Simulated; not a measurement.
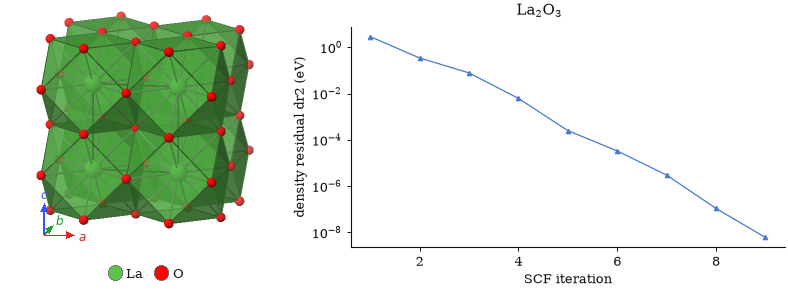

Beside the plot: the structure in its conventional cell.

The plot shows the SCF iterations of a calculation: density residual dr2. The starting density is a sum of atomic densities corrected by a trained network.

La2O3 (5 atoms in the cell), run with an electronic-structure code.

```
crystal:
  lattice:
    - [4.5800274998, 0.0, 0.0]
    - [0.0, 4.5800274998, 0.0]
    - [0.0, 0.0, 4.5800274998]
  atoms:
    - { symbol: La, position: [0.0, 0.0, 0.0] }
    - { symbol: La, position: [0.5, 0.5, 0.5] }
    - { symbol: O, position: [0.0, 0.5, 0.5] }
    - { symbol: O, position: [0.5, 0.0, 0.5] }
    - { symbol: O, position: [0.5, 0.5, 0.0] }
basis:
  ecutwfc: 420
kpoints:
  mp_grid: { grid: [1, 1, 1] }
hamiltonian:
  xc: pbe
scf:
  occupations: { method: gaussian, width: 0.02 }
  max_iter: 75
output:
  forces: true
  eigenvalues: true
  stress: true
```

Launched with:
```bash
dft run input.yaml --threads 1 --pin off --max-ram 2048MiB --backend cpu --events-out ev --progress --plain --runs-dir out
```

Was self-consistency reached?

Answer. It converged, after 9 iterations. The residual falls at every step.

What is the residual at the start and at the end?

Answer. It starts near 3 and ends near 6 × 10⁻⁹ eV.

Is anything amiss with this input?

Answer. The input holds a fault (one k-point for a small cell). The SCF closed all the same, which doesn't make the results meaningful for the real system.

The run behind this (5 atoms in its input) needed 0.66 s of wall time on one thread of Arm Neoverse V2, with a peak memory of 0.28 GiB. The host was shared with other jobs. The program was a development build.
